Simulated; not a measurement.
## CaSe (001) on BaMoO3(001): work function and capacitance

How does CaSe (001) on BaMoO3(001) act as a gate dielectric or work-function layer?

Program: an electronic-structure code. Level of theory: plane-wave DFT, PBE-D3(BJ), built-in PAW. Results are calculated unless marked as measured.

**1. Starting point**

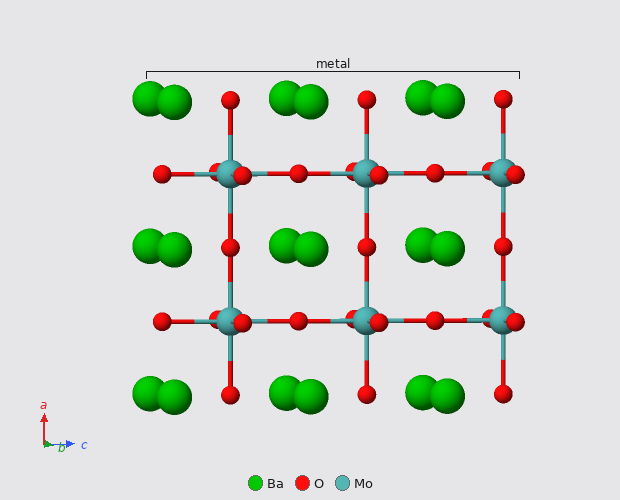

The starting structure, seen from the side, with the c axis across the page (barium green, oxygen red, molybdenum teal). 2×1×1 cells are drawn. Some periodic images of atoms are drawn too.

The cell holds 15 atoms: 3 Ba, 9 O and 3 Mo. Its edges and angles: a = 4.186 Å, b = 4.186 Å, c = 27.817 Å, α = 90.0°, β = 90.0°, γ = 90.0°. Vacuum lies along c.

**2. The bare metal**

The metal alone, strained to the film's lattice, gives the work function from which the change is counted. The dipole correction removes the false field that a one-sided slab makes across the periodic vacuum, so each face gets a flat vacuum level of its own.

File input.yaml:

```yaml
crystal:
  lattice:
    - [4.18607214, 0.0, 0.0]
    - [0.0, 4.18607214, 0.0]
    - [0.0, 0.0, 27.8170521746]
  atoms:
    - { symbol: Ba, position: [0.0, 0.0, 0.3235425502] }
    - { symbol: O, position: [0.5, 0.5, 0.3235425502] }
    - { symbol: Mo, position: [0.5, 0.5, 0.3941255301] }
    - { symbol: O, position: [0.0, 0.5, 0.3941255301] }
    - { symbol: O, position: [0.5, 0.0, 0.3941255301] }
    - { symbol: Ba, position: [0.0, 0.0, 0.46470851] }
    - { symbol: O, position: [0.5, 0.5, 0.46470851] }
    - { symbol: Mo, position: [0.5, 0.5, 0.53529149] }
    - { symbol: O, position: [0.0, 0.5, 0.53529149] }
    - { symbol: O, position: [0.5, 0.0, 0.53529149] }
    - { symbol: Ba, position: [0.0, 0.0, 0.6058744699] }
    - { symbol: O, position: [0.5, 0.5, 0.6058744699] }
    - { symbol: Mo, position: [0.5, 0.5, 0.6764574498] }
    - { symbol: O, position: [0.0, 0.5, 0.6764574498] }
    - { symbol: O, position: [0.5, 0.0, 0.6764574498] }
kpoints:
  mp_grid: { grid: [8, 8, 1] }
hamiltonian:
  xc: pbe
  dispersion: d3bj
scf:
  occupations: { method: fermi_dirac, width: 0.1 }
  convergence: { dr2_threshold: 1.0e-09 }
efield:
  axis: 3
  dipole_correction: true
  ramp_position: 0.97
  ramp_width: 0.06
relax:
  f_tol: 0.01
  max_steps: 90
  constraints: [{ sites: [0, 1, 2, 3, 4, 5, 6] }]
output:
  write_potential: true
  write_density: true
  volumetric_format: npy
```

On the command line:

```console
$ dft run input.yaml --threads 4 --pin off --max-ram 12288MiB --backend cpu --events-out ev --progress --plain --runs-dir out
```

Numbers of over 12 decimals in the logs are rounded to 6 here.

What it wrote:

```text
Engine: dft, aarch64-unknown-linux-gnu
Pseudopotentials: kind: paw
Pseudopotential: Ba, paw, valence charge 10, recommended cutoff 420 eV (normal), Ba.paw
Pseudopotential: O, paw, valence charge 6, recommended cutoff 420 eV (normal), O.paw
Pseudopotential: Mo, paw, valence charge 14, recommended cutoff 420 eV (normal), Mo.paw
Functional definition: PBE
  parameter kappa = 0.804
  parameter beta = 0.066725
  exchange = pbe_x(kappa = kappa, mu = beta*pi^2/3)
  correlation = pbe_c(beta = beta)
Crystal: 15 atoms, lattice volume = 487.444 Å³
Basis set: ecut = 420 eV, 9389 PW (Γ), exchange–correlation on 60×60×384 points (8 copies of the dense FFT grid, shifted against one another)
Bands: 78, of which v1, the nominal top of the filled ones, is band 63 counted from 1 (62 counted from 0)
Symmetry: 8 space group operations
Space group: P4mm (ITA 99), of the structure as read, at distance tolerance 7.9e-5 Å
k-points: 15 of 64
Non-local potential: Ba, projectors of the file, l = 0: 3, l = 1: 2, l = 2: 2, l = 3: 2
Non-local potential: O, projectors of the file, l = 0: 2, l = 1: 2, l = 2: 1
Non-local potential: Mo, projectors of the file, l = 0: 3, l = 1: 2, l = 2: 2, l = 3: 1
PAW form: soft (Blöchl's): semilocal exchange-correlation on the pseudo side does not see the compensation charge
PAW one-centre angular grid: Ba, 194 points (default); XC on 64 Gauss nodes
PAW one-centre angular grid: O, 110 points (default); XC on 64 Gauss nodes
PAW one-centre angular grid: Mo, 590 points (default); XC on 64 Gauss nodes
Initial density: superposition of atomic densities (neutral atoms: chi_scale 0, normalization atom), corrected by the library's trained network
Initial wavefunctions: pseudopotential atomic-orbital guess
Functional: x = pbe(κ = 0.804, μ = 0.219515), c = pbe(β = 0.066725)
SCF iter   1: F=—  HF=-37837.244619 eV  |F-HF|=—  |Δ(HF+E_count)|=         —  Δρ=5.00e-3  dr2=8.10e-1  ethr=1.77e-3  p=-0.152 e·Å  D=-5.63e-2 V/Å  ΔV_dip=1.57 eV  dr2_dipole=3.06e-1  V_vac-E_F(+/−)=3.15/1.59 eV  ⟨swp⟩=12.4  Hψ=6396  notcnv=0
efield: sawtooth ramp at fractional position 0.9700 (set: `efield.ramp_position`, or a place that a band, a saddle search or an elastic batch's reference lends), width 0.0600; the density the first Hamiltonian is built on has a dipole p = -0.152 e·Å; the dipole correction subtracts the counter field D = -5.63e-2 V/Å, which shifts the + side's vacuum level by +1.57 eV against the − side's; the planar-averaged density in the ramp window peaks in size at 1.9e-5 e/Å³
preconditioner: auto → LDOS  [metal: Δε(μ)=0.063 eV  Ē_g=10.605 eV  σ=0.100 eV  W_gap=0.16  n_scr=90 (ndim 8)  ℏωp=16.5 eV  f_vac=0.536  D(μ)=6.57/eV (n_scr^D=24)  β→1.0]
SCF iter   2: F=—  HF=-37837.234689 eV  |F-HF|=—  |Δ(HF+E_count)|=   9.93e-3  Δρ=2.67e-3  dr2=6.77e-2  ethr=6.43e-4  p=-0.182 e·Å  D=-6.74e-2 V/Å  ΔV_dip=1.88 eV  dr2_dipole=1.97e-2  V_vac-E_F(+/−)=3.50/1.63 eV  ⟨swp⟩=2.3  Hψ=1492  notcnv=0  defer=9
SCF iter   3: F=—  HF=-37837.231088 eV  |F-HF|=—  |Δ(HF+E_count)|=   3.60e-3  Δρ=7.74e-4  dr2=5.30e-3  ethr=5.37e-5  p=-0.169 e·Å  D=-6.28e-2 V/Å  ΔV_dip=1.75 eV  dr2_dipole=2.28e-4  V_vac-E_F(+/−)=3.40/1.65 eV  ⟨swp⟩=2.1  Hψ=1825  notcnv=0  defer=9
SCF iter   4: F=—  HF=-37837.231019 eV  |F-HF|=—  |Δ(HF+E_count)|=   6.89e-5  Δρ=2.81e-4  dr2=5.66e-4  ethr=4.20e-6  p=-0.169 e·Å  D=-6.28e-2 V/Å  ΔV_dip=1.75 eV  dr2_dipole=7.28e-5  V_vac-E_F(+/−)=3.41/1.66 eV  ⟨swp⟩=2.1  Hψ=1998  notcnv=0  defer=9
SCF iter   5: F=—  HF=-37837.231038 eV  |F-HF|=—  |Δ(HF+E_count)|=   1.91e-5  Δρ=6.24e-5  dr2=1.51e-4  ethr=4.49e-7  p=-0.169 e·Å  D=-6.27e-2 V/Å  ΔV_dip=1.74 eV  dr2_dipole=1.02e-4  V_vac-E_F(+/−)=3.42/1.67 eV  ⟨swp⟩=2.1  Hψ=1979  notcnv=0  defer=9
SCF iter   6: F=—  HF=-37837.231098 eV  |F-HF|=—  |Δ(HF+E_count)|=   5.90e-5  Δρ=4.60e-5  dr2=1.37e-4  ethr=1.20e-7  p=-0.167 e·Å  D=-6.21e-2 V/Å  ΔV_dip=1.73 eV  dr2_dipole=1.15e-4  V_vac-E_F(+/−)=3.42/1.69 eV  ⟨swp⟩=2.1  Hψ=1400  notcnv=0  defer=9
SCF iter   7: F=—  HF=-37837.231106 eV  |F-HF|=—  |Δ(HF+E_count)|=   8.54e-6  Δρ=3.15e-5  dr2=1.40e-5  ethr=1.09e-7  p=-0.165 e·Å  D=-6.12e-2 V/Å  ΔV_dip=1.70 eV  dr2_dipole=1.33e-6  V_vac-E_F(+/−)=3.42/1.71 eV  ⟨swp⟩=1.9  Hψ=1226  notcnv=0  defer=9
SCF iter   8: F=—  HF=-37837.231333 eV  |F-HF|=—  |Δ(HF+E_count)|=   2.27e-4  Δρ=1.46e-5  dr2=2.31e-6  ethr=1.11e-8  p=-0.164 e·Å  D=-6.09e-2 V/Å  ΔV_dip=1.70 eV  dr2_dipole=2.83e-7  V_vac-E_F(+/−)=3.42/1.72 eV  ⟨swp⟩=2.2  Hψ=2186  notcnv=0  defer=9
SCF iter   9: F=—  HF=-37837.231961 eV  |F-HF|=—  |Δ(HF+E_count)|=   6.28e-4  Δρ=5.46e-6  dr2=5.28e-7  ethr=1.84e-9  p=-0.164 e·Å  D=-6.09e-2 V/Å  ΔV_dip=1.69 eV  dr2_dipole=5.06e-8  V_vac-E_F(+/−)=3.42/1.72 eV  ⟨swp⟩=2.5  Hψ=1814  notcnv=0  defer=7
SCF iter  10: F=—  HF=-37837.231961 eV  |F-HF|=—  |Δ(HF+E_count)|=   4.86e-7  Δρ=3.13e-6  dr2=1.66e-7  ethr=4.19e-10  p=-0.164 e·Å  D=-6.09e-2 V/Å  ΔV_dip=1.69 eV  dr2_dipole=4.40e-8  V_vac-E_F(+/−)=3.42/1.72 eV  ⟨swp⟩=2.6  Hψ=1927  notcnv=0  defer=7
SCF iter  11: F=—  HF=-37837.231961 eV  |F-HF|=—  |Δ(HF+E_count)|=   6.79e-8  Δρ=1.31e-6  dr2=3.40e-8  ethr=1.32e-10  p=-0.164 e·Å  D=-6.08e-2 V/Å  ΔV_dip=1.69 eV  dr2_dipole=1.71e-9  V_vac-E_F(+/−)=3.42/1.72 eV  ⟨swp⟩=2.5  Hψ=1766  notcnv=0  defer=7
SCF iter  12: F=—  HF=-37837.231961 eV  |F-HF|=—  |Δ(HF+E_count)|=   4.01e-8  Δρ=8.14e-7  dr2=7.81e-9  ethr=2.70e-11  p=-0.164 e·Å  D=-6.08e-2 V/Å  ΔV_dip=1.69 eV  dr2_dipole=1.36e-9  V_vac-E_F(+/−)=3.42/1.72 eV  ⟨swp⟩=2.9  Hψ=1857  notcnv=0  defer=7
SCF iter  13: F=-37837.231961 eV  HF=-37837.231961 eV  |F-HF|=6.55e-11  |Δ(HF+E_count)|=   3.05e-9  Δρ=3.10e-7  dr2=6.93e-10  ethr=1.00e-12  p=-0.164 e·Å  D=-6.08e-2 V/Å  ΔV_dip=1.69 eV  dr2_dipole=6.77e-12  V_vac-E_F(+/−)=3.42/1.72 eV  ⟨swp⟩=7.0  Hψ=8546  notcnv=0
WARN: efield: at this solve's end the planar-averaged density reaches 2.66e-5 e/Å³ inside the ramp window [0.9341, 0.0659] (bound 1e-5 e/Å³); the window's nearer edge stands 7.17 Å from this solve's nearest atom along the axis. Its work functions, free energy, forces, stress, dipole, levels and responses can be off, and this figure does not tell by how much. A short vacuum, a low `basis.ecutwfc` or `basis.ecutrho_ratio` and negative occupations (`scf.occupations.method`) can put density there. See the manual's quickstart, § The vacuum guard
SCF 1 converged in 13 iterations: F = -37837.231961 eV  dr2 = 6.93e-10
  greatest PAW one-centre occupation: 0.998 electrons in one spin orbital (limit 2), on the Mo atom at site 7 (counted from 0), in its partial waves of l = 0
[...]
relax step   4: F+E_penalty+E_count = -37837.34144927 eV  Δ(F+E_penalty+E_count) = -2.864e-4 eV  max|allowed force component| = 2.887e-2 eV/Å  Δτ_max = 0.0045 Å  (8 SCF iters, accepted)
[...]
relax step   5: F+E_penalty+E_count = -37837.34145990 eV  Δ(F+E_penalty+E_count) = -1.063e-5 eV  max|allowed force component| = 1.408e-2 eV/Å  Δτ_max = 0.0017 Å  (7 SCF iters, accepted)
SCF iter   1: F=—  HF=-37837.340395 eV  |F-HF|=—  |Δ(HF+E_count)|=         —  Δρ=4.17e-5  dr2=1.27e-5  ethr=1.22e-7  p=-0.174 e·Å  D=-6.45e-2 V/Å  ΔV_dip=1.79 eV  dr2_dipole=3.80e-6  V_vac-E_F(+/−)=3.52/1.73 eV  ⟨swp⟩=2.7  Hψ=2181  notcnv=0  defer=8
efield: sawtooth ramp at fractional position 0.9700 (set: `efield.ramp_position`, or a place that a band, a saddle search or an elastic batch's reference lends), width 0.0600; the density the first Hamiltonian is built on has a dipole p = -0.174 e·Å; the dipole correction subtracts the counter field D = -6.45e-2 V/Å, which shifts the + side's vacuum level by +1.79 eV against the − side's; the planar-averaged density in the ramp window peaks in size at 2.7e-5 e/Å³
SCF iter   2: F=—  HF=-37837.340830 eV  |F-HF|=—  |Δ(HF+E_count)|=   4.35e-4  Δρ=1.90e-5  dr2=2.77e-6  ethr=1.01e-8  p=-0.174 e·Å  D=-6.45e-2 V/Å  ΔV_dip=1.79 eV  dr2_dipole=5.36e-7  V_vac-E_F(+/−)=3.52/1.73 eV  ⟨swp⟩=2.0  Hψ=2302  notcnv=0  defer=8
SCF iter   3: F=—  HF=-37837.341465 eV  |F-HF|=—  |Δ(HF+E_count)|=   6.35e-4  Δρ=8.81e-6  dr2=5.00e-7  ethr=2.20e-9  p=-0.174 e·Å  D=-6.45e-2 V/Å  ΔV_dip=1.79 eV  dr2_dipole=8.91e-9  V_vac-E_F(+/−)=3.52/1.73 eV  ⟨swp⟩=2.0  Hψ=2082  notcnv=0  defer=8
SCF iter   4: F=—  HF=-37837.341465 eV  |F-HF|=—  |Δ(HF+E_count)|=   1.89e-8  Δρ=1.99e-6  dr2=4.36e-8  ethr=3.97e-10  p=-0.174 e·Å  D=-6.45e-2 V/Å  ΔV_dip=1.79 eV  dr2_dipole=3.89e-9  V_vac-E_F(+/−)=3.52/1.73 eV  ⟨swp⟩=2.0  Hψ=2134  notcnv=0  defer=8
SCF iter   5: F=—  HF=-37837.341465 eV  |F-HF|=—  |Δ(HF+E_count)|=   1.45e-8  Δρ=6.46e-7  dr2=3.14e-9  ethr=3.46e-11  p=-0.174 e·Å  D=-6.45e-2 V/Å  ΔV_dip=1.79 eV  dr2_dipole=4.81e-11  V_vac-E_F(+/−)=3.52/1.73 eV  ⟨swp⟩=2.0  Hψ=1876  notcnv=0  defer=8
SCF iter   6: F=-37837.341465 eV  HF=-37837.341465 eV  |F-HF|=5.89e-10  |Δ(HF+E_count)|=   1.46e-9  Δρ=3.09e-7  dr2=8.78e-10  ethr=1.00e-12  p=-0.174 e·Å  D=-6.45e-2 V/Å  ΔV_dip=1.79 eV  dr2_dipole=3.69e-11  V_vac-E_F(+/−)=3.52/1.73 eV  ⟨swp⟩=8.1  Hψ=8021  notcnv=0
WARN: efield: at this solve's end the planar-averaged density reaches 2.65e-5 e/Å³ inside the ramp window [0.9341, 0.0659] (bound 1e-5 e/Å³); the window's nearer edge stands 7.16 Å from this solve's nearest atom along the axis. Its work functions, free energy, forces, stress, dipole, levels and responses can be off, and this figure does not tell by how much. A short vacuum, a low `basis.ecutwfc` or `basis.ecutrho_ratio` and negative occupations (`scf.occupations.method`) can put density there. See the manual's quickstart, § The vacuum guard
SCF 6 converged in 6 iterations: F = -37837.341465 eV  dr2 = 8.78e-10
relax step   6: F+E_penalty+E_count = -37837.34146494 eV  Δ(F+E_penalty+E_count) = -5.039e-6 eV  max|allowed force component| = 1.326e-3 eV/Å  Δτ_max = 0.0006 Å  (6 SCF iters, accepted)
NSCF: frozen V_eff on 15 k-points
the band table was solved once a step of the walk had ended and its energy, with any forces and stress, was formed, with the checks that follow a solve (5671 applications of the Hamiltonian). They found nothing against the state; the energy, forces and stress were not computed again (output.eigenvalues in the input reference)
WARN: The output density's exchange-correlation potential varies sharply where the density is thin. Do not read a vacuum level from v_tot or v_xc, or from such a field of the output density. On a cell that repeats whose density bears no net charge and no dipole along the vacuum's axis use v_es (v_loc + v_h of the components); under efield.dipole_correction with no amplitude use v_es + v_field, which holds any externa [...]
SCF converged after 6 iterations
Free energy (F): -37837.341465 eV
Harris-Foulkes:  -37837.341465 eV  (|F-HF|=5.89e-10)
Internal energy: -37837.094165 eV  (E = F + TS)
E sigma→0 (E₀):  -37837.217815 eV
Entropy (-TS):   -0.247300 eV (-16.487 meV/atom)
Fermi energy:    4.240622 eV
Dipole field:    D = -0.064496 V/Å  (p = -0.173739 e·Å, saw-weighted, corrected)
Work function:   Φ+ = 3.5225 eV   Φ− = 1.7280 eV
Levels:          The Fermi level and band energies are counted from a zero that moves with the ramp; work functions are not
Vacuum region:   at the solve's end the planar-averaged density reaches 2.65e-5 e/Å³ inside the ramp window [0.9341, 0.0659] (bound 1e-5 e/Å³)
--- Per-component energies (eV) ---
  E_band       = -1522.417503
  E_kinetic    = 3386.995663
  E_local      = -135522.746296  (includes V_loc(G=0)·N_el)
  E_nonlocal   = 1027.245705
  E_hartree    = 66187.216731
  E_xc         = -1715.757941
  E_vxc        = -1937.142849  (∫ρ·V_xc dr)
  E_paw        = -26698.604763  (= ΣΔE_a)
  E_vpaw       = -853.143773  (= ΣTr[D̂ρ^β])
  E_aug_tail   = 0.022053  (compensation charges beyond the density's cutoff)
  E_efield     = 0.005603  (sawtooth field / dipole correction)
  E_vefield    = 1.915457  (∫n·V_field dr)
  E_ewald      = 55501.536694
  E_disp       = -3.007614  (pairwise vdW)
  E_smearing   = -0.247300  (= −TS)
  E_closure    = -0.000000  (closes the sum)
  Σ components = -37837.341465   (vs F -37837.341465, Δ=0.00e0)
--- Forces (eV/Å), atoms counted from 1 ---
  atom   1  Ba     0.00000000     0.00000000     0.75007639
  atom   2  O      0.00000000     0.00000000    -0.39298823
  atom   3  Mo    -0.00000000     0.00000000    -0.45904056
  atom   4  O      0.00000000     0.00000000    -0.21535957
  atom   5  O     -0.00000000     0.00000000    -0.21535957
  atom   6  Ba     0.00000000     0.00000000     0.28627394
  atom   7  O      0.00000000     0.00000000     0.24747036
  atom   8  Mo     0.00000000     0.00000000    -0.00098173
  atom   9  O     -0.00000000     0.00000000    -0.00033627
  atom  10  O      0.00000000     0.00000000    -0.00033627
  atom  11  Ba     0.00000000     0.00000000     0.00024395
  atom  12  O     -0.00000000     0.00000000     0.00130228
  atom  13  Mo    -0.00000000     0.00000000    -0.00132569
  atom  14  O     -0.00000000     0.00000000     0.00021145
  atom  15  O      0.00000000     0.00000000     0.00021145
  max |Σ_I F_I| component: 6.19e-5 eV/Å
--- Band table (eV; the first three rows and the last of 15) ---
  k-point 0: bands = [... 59 lower, 1.2287, 2.4795, 2.6373, 2.9246, 2.9379, 2.9379, 4.0090, 4.0090, ... 11 higher]
  k-point 1: bands = [... 59 lower, 1.0422, 2.8477, 2.9513, 3.0162, 3.2001, 3.3202, 4.0173, 4.0656, ... 11 higher]
  k-point 2: bands = [... 59 lower, 0.9974, 2.9625, 3.6216, 3.7532, 3.8234, 4.0416, 4.0707, 4.3555, ... 11 higher]
  k-point 14: bands = [... 59 lower, 1.8287, 4.8043, 4.8043, 5.2427, 5.2427, 5.2857, 5.4957, 5.7330, ... 11 higher]
--- Relaxed structure (6 steps of the walk, 6 accepted, 0 SCFs on fresh bases) ---
  F+E_penalty+E_count = -37837.34146494 eV   max|allowed force component| = 1.326e-3 eV/Å
  atoms:
    - { symbol: Ba, position: [0.0, 0.0, 0.323543] }
    - { symbol: O, position: [0.5, 0.5, 0.323543] }
    - { symbol: Mo, position: [0.5, 0.5, 0.3941255301] }
    - { symbol: O, position: [0.0, 0.5, 0.3941255301] }
    - { symbol: O, position: [0.5, 0.0, 0.3941255301] }
    - { symbol: Ba, position: [0.0, 0.0, 0.464709] }
    - { symbol: O, position: [0.5, 0.5, 0.464709] }
    - { symbol: Mo, position: [0.5, 0.5, 0.534865] }
    - { symbol: O, position: [0, 0.5, 0.534981] }
    - { symbol: O, position: [0.5, 0.0, 0.534981] }
    - { symbol: Ba, position: [0, 0.0, 0.610237] }
    - { symbol: O, position: [0.5, 0.5, 0.605829] }
    - { symbol: Mo, position: [0.5, 0.5, 0.674118] }
    - { symbol: O, position: [0, 0.5, 0.676603] }
    - { symbol: O, position: [0.5, 0.0, 0.676603] }
```

Run time: 1.8 min. Hardware: 4 threads of Arm Neoverse V1, shared host; peak memory 1.3 GiB.

This run has no spin polarisation, although Mo can carry a moment.

Step by step:

```tsv
step	energy less that of the first step (eV)	largest force component (eV/Å)
1	0.0000	1.9209
2	-0.0756	0.5686
3	-0.1092	0.0830
4	-0.1095	0.0289
5	-0.1095	0.0141
6	-0.1095	0.0013
```

Forces are held to the 8 operations that the run works with; a distortion that breaks them can't arise in this run.

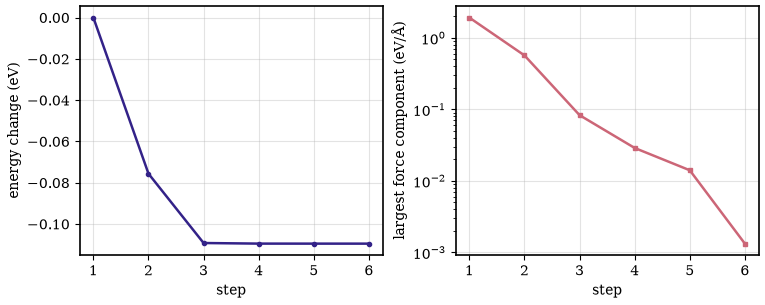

Energy and largest force along the relaxation.

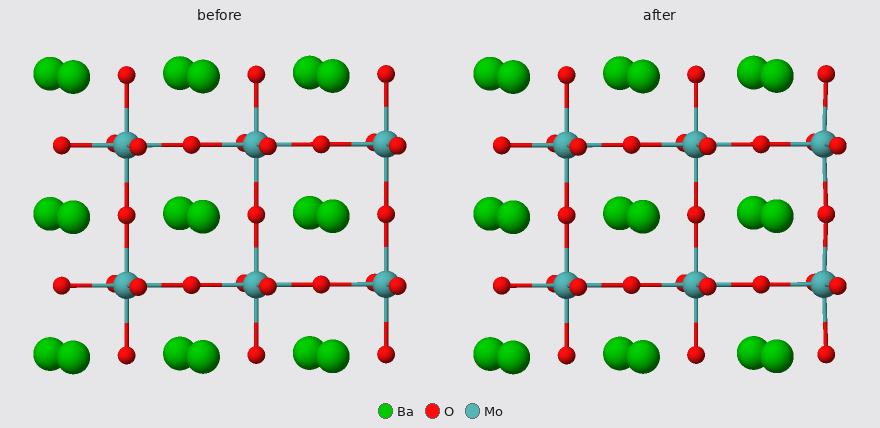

Before and after, at one scale.

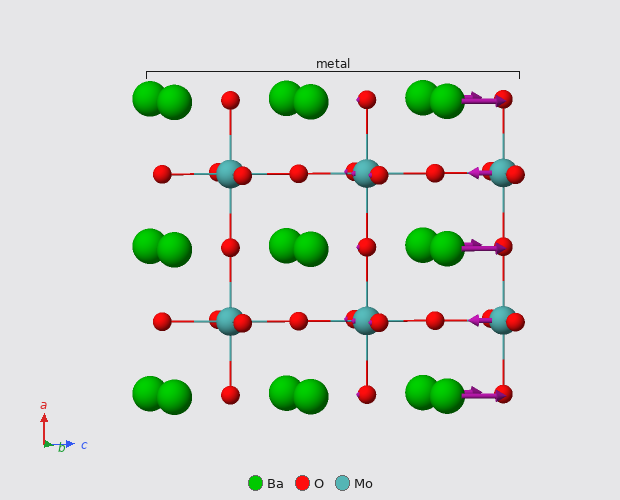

Displacements in the relaxation, exaggerated; the longest in the cell stands for 0.12 Å. 2×1×1 cells are drawn. Some periodic images of atoms are drawn too.

The atoms that moved most (Å):

```tsv
atom	dx	dy	dz	length
Ba11	0.000	0.000	0.121	0.121
Mo13	0.000	0.000	-0.065	0.065
Mo8	0.000	0.000	-0.012	0.012
O10	0.000	0.000	-0.009	0.009
O9	0.000	0.000	-0.009	0.009
```

The relaxed structure:

```cif
data_structure
_symmetry_space_group_name_H-M 'P 1'
_symmetry_Int_Tables_number 1
_cell_length_a 4.1861
_cell_length_b 4.1861
_cell_length_c 27.8171
_cell_angle_alpha 90.000
_cell_angle_beta 90.000
_cell_angle_gamma 90.000
_cell_volume 487.44
loop_
_atom_site_label
_atom_site_type_symbol
_atom_site_fract_x
_atom_site_fract_y
_atom_site_fract_z
_atom_site_occupancy
Ba1 Ba 0.00000 0.00000 0.32354 1
O2 O 0.50000 0.50000 0.32354 1
Mo3 Mo 0.50000 0.50000 0.39413 1
O4 O 0.00000 0.50000 0.39413 1
O5 O 0.50000 0.00000 0.39413 1
Ba6 Ba 0.00000 0.00000 0.46471 1
O7 O 0.50000 0.50000 0.46471 1
Mo8 Mo 0.50000 0.50000 0.53487 1
O9 O 0.00000 0.50000 0.53498 1
O10 O 0.50000 0.00000 0.53498 1
Ba11 Ba 0.00000 0.00000 0.61024 1
O12 O 0.50000 0.50000 0.60583 1
Mo13 Mo 0.50000 0.50000 0.67412 1
O14 O 0.00000 0.50000 0.67660 1
O15 O 0.50000 0.00000 0.67660 1
```

Numbers from this step:

| Quantity | Value |
| --- | --- |
| energy at zero smearing | -37837.2178 eV |
| work function, upper face | 3.522 eV |
| work function, lower face | 1.728 eV |
| dipole along the normal | -0.1737 e·Å |
| step between the vacuum levels | 1.794 eV |

Running mean over 3.927 and then 2.96 Å of the planar mean; the ramp of the sawtooth is left out. The electron's electrostatic potential energy less the Fermi level by z:

```tsv
z (Å)	electron's electrostatic potential energy less the Fermi level (eV)
4	1.62
6	0.529
8	-3.39
10	-7.39
12	-8.12
14	-7.88
16	-7.83
18	-6.57
20	-1.55
22	2.91
24	3.52
```

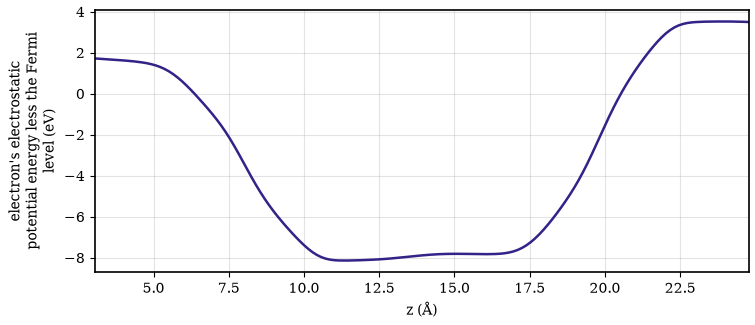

Electron's electrostatic potential energy less the Fermi level, plotted against z.

The relaxation took 6 steps and lowered the energy by 0.11 eV; the largest force on the free atoms ends at 0.0013 eV/Å.

The work function of the upper face is 3.52 eV.

(Continued in part 2 of 5.)

[Logs are printed without paths, hosts, clocks, repeated set-up lines and the standing remarks that a program may print on its own settings, such as how far it seeks lower states.]

[Hosts, paths, dates, database ids (printed as entryN), source tags and the programs' standing remarks are cut or masked in the printed files.]

[Maps of the electrostatic potential energy from the program leave out the sawtooth potential of an applied field or a dipole correction, so their vacuum need not be flat; planar profiles and work functions include it.]
